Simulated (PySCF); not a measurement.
## Electronic structure of SiF (charge −1, triplet) in real space

```xyz
2

Si    0.0000    0.0000   -0.6997
F     0.0000    0.0000    1.0303
```

The calculation used PBE0/aug-cc-pVDZ(-PP), non-relativistic Hamiltonian with scalar-relativistic core potentials where named, at a bond length of 1.730 Å in PySCF.

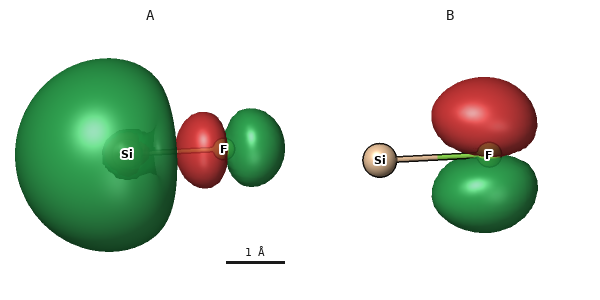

Figure 1. Two frontier β-spin orbitals, each drawn at the value that holds 80 % of its norm (green and red are the two phases), in no order; of a degenerate pair one member is drawn.

Label each orbital by symmetry, say whether it is occupied, and order them by energy.

Orbital B: π, occupied in this spin, −5.91 eV; mainly on F (95 %).
Orbital A: σ, occupied in this spin, −2.96 eV; mainly on Si (95 %).

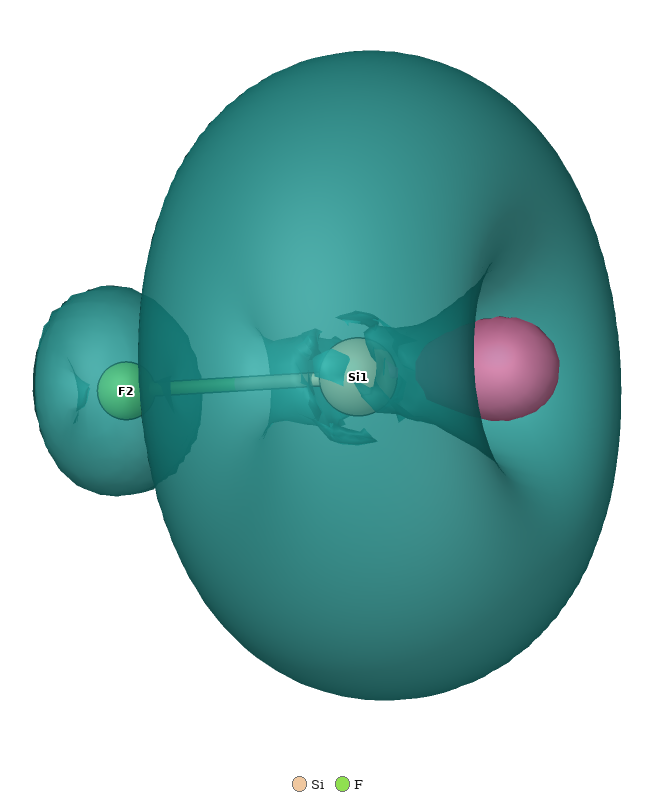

Figure 2. Isosurfaces of the spin density (α minus β) at +0.015 (teal) and −0.015 e/Å³ (pink), seen from one side.

Which atoms carry the spin?

The unpaired spin (2 electrons) lies mostly on Si1 (about 1.9) and F2 (about 0.1), in electrons by Hirshfeld's partition.

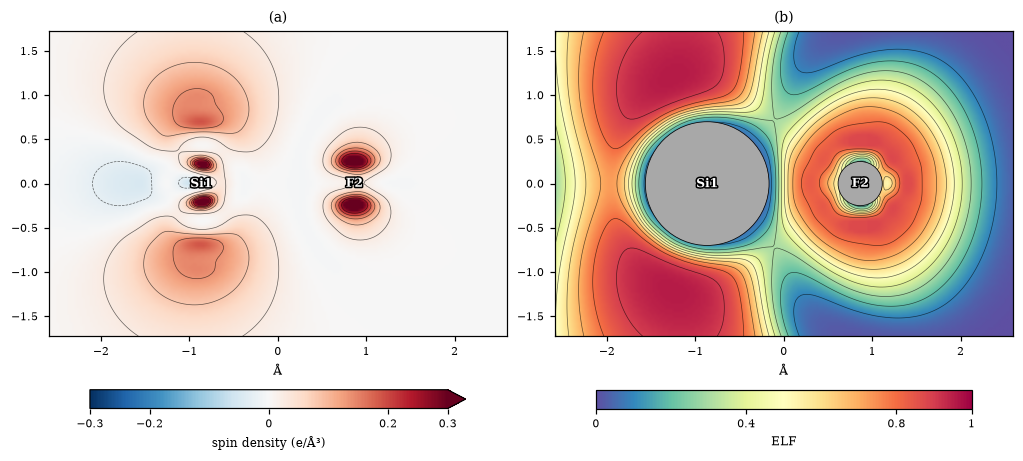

Figure 3. (a) spin density; (b) ELF on a plane that holds the molecular axis. Grey discs cover the atomic cores in the ELF map.

What does the map show?

The section cuts through Si and F sites.
Si–F (1.73 Å): the ELF peaks at about 0.85 in the valence shell of F, 0.6 Å from its nucleus, and is about 0.45 at the midpoint.
The ELF also peaks beside Si1 and F2, away from the bonds: non-bonding electrons, paired or unpaired.
